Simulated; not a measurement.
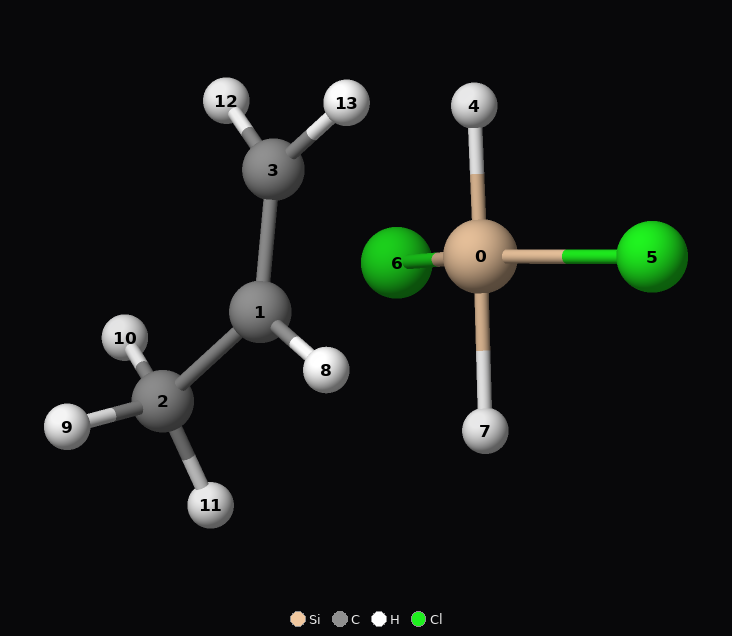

The picture shows the input geometry. Atoms are numbered from 0, in the order of the input.

Input file:

```yaml
crystal:
  periodic: [false, false, false]
  atoms:
    - {symbol: Si, position_ang: [0.259467, -0.182057, 1.535951]}
    - {symbol: C, position_ang: [-0.651160, -0.015997, -0.715927]}
    - {symbol: C, position_ang: [0.413000, -0.530233, -1.616043]}
    - {symbol: C, position_ang: [-0.657291, 1.164002, -0.201047]}
    - {symbol: H, position_ang: [0.215347, 1.126124, 1.898569]}
    - {symbol: Cl, position_ang: [-1.502456, -0.627627, 2.695401]}
    - {symbol: Cl, position_ang: [2.385537, -0.048754, 1.193663]}
    - {symbol: H, position_ang: [0.317829, -1.688868, 1.096373]}
    - {symbol: H, position_ang: [-1.497236, -0.679970, -0.466430]}
    - {symbol: H, position_ang: [-0.040999, -0.470170, -2.608757]}
    - {symbol: H, position_ang: [1.301155, 0.099990, -1.596654]}
    - {symbol: H, position_ang: [0.707807, -1.562748, -1.436417]}
    - {symbol: H, position_ang: [0.202263, 1.867710, -0.252704]}
    - {symbol: H, position_ang: [-1.453265, 1.548698, 0.474221]}
basis:
  gaussian: {orbitals: def2-TZVP}
hamiltonian: {xc: pbe0, dispersion: d4}
relax: {f_tol: 0.005, max_steps: 200}
```

Result (its end):

```
1696 factors; their error is unknown
mean field -36153.10540778 eV, -1328.6021182810 hartree, gradient 7.7e-6 eV, S^2 0.000000; 1 other end points of the search recorded, 0 dependent functions left out
the calculation of the forces begins
reference -36153.10544489 eV, -1328.6021196445 hartree; 37, 37 occupied and 215, 215 virtual orbitals, 1696 factors
Total energy: -36153.41039135 eV, -1328.6133262204 hartree
Atom 0 at     0.211093    -0.411853     2.227694 Å, force     0.001988     0.003050    -0.001598 eV/Å
Atom 1 at    -0.716342     0.166776    -1.186952 Å, force    -0.000340     0.004023     0.001559 eV/Å
Atom 2 at     0.442979    -0.534249    -1.803798 Å, force     0.000666    -0.002422    -0.000894 eV/Å
Atom 3 at    -0.674525     1.372841    -0.634345 Å, force    -0.000388    -0.001326    -0.001613 eV/Å
Atom 4 at    -0.504341     0.869221     2.357650 Å, force    -0.000274    -0.001217    -0.000432 eV/Å
Atom 5 at     0.368705    -1.233868     4.096707 Å, force    -0.000059    -0.000850    -0.000044 eV/Å
Atom 6 at     2.089120    -0.062123     1.500740 Å, force    -0.002721    -0.001387     0.000774 eV/Å
Atom 7 at    -0.467336    -1.393500     1.363146 Å, force     0.001069     0.000294     0.001129 eV/Å
Atom 8 at    -1.665663    -0.365860    -1.204785 Å, force    -0.000383    -0.001625    -0.000650 eV/Å
Atom 9 at     0.243484    -0.762315    -2.855515 Å, force    -0.000571     0.000615     0.001122 eV/Å
Atom 10 at     1.351611     0.066572    -1.745452 Å, force    -0.000044    -0.000866    -0.000270 eV/Å
Atom 11 at     0.633753    -1.491109    -1.307168 Å, force    -0.000036     0.001069    -0.000082 eV/Å
Atom 12 at     0.247275     1.944928    -0.594948 Å, force     0.002327     0.001898     0.000856 eV/Å
Atom 13 at    -1.559815     1.834639    -0.212774 Å, force    -0.001233    -0.001256     0.000143 eV/Å
Dipole moment:    -0.208992     0.018748    -0.269226 e Å
```

Cost: the PBE0-D4/def2-TZVP run behind this (14 atoms in its input) took 85 s (wall time) on one NVIDIA H100 GPU, with 2 threads (processor not recorded). The GPU was shared, so the time is rough. The program was a development build.
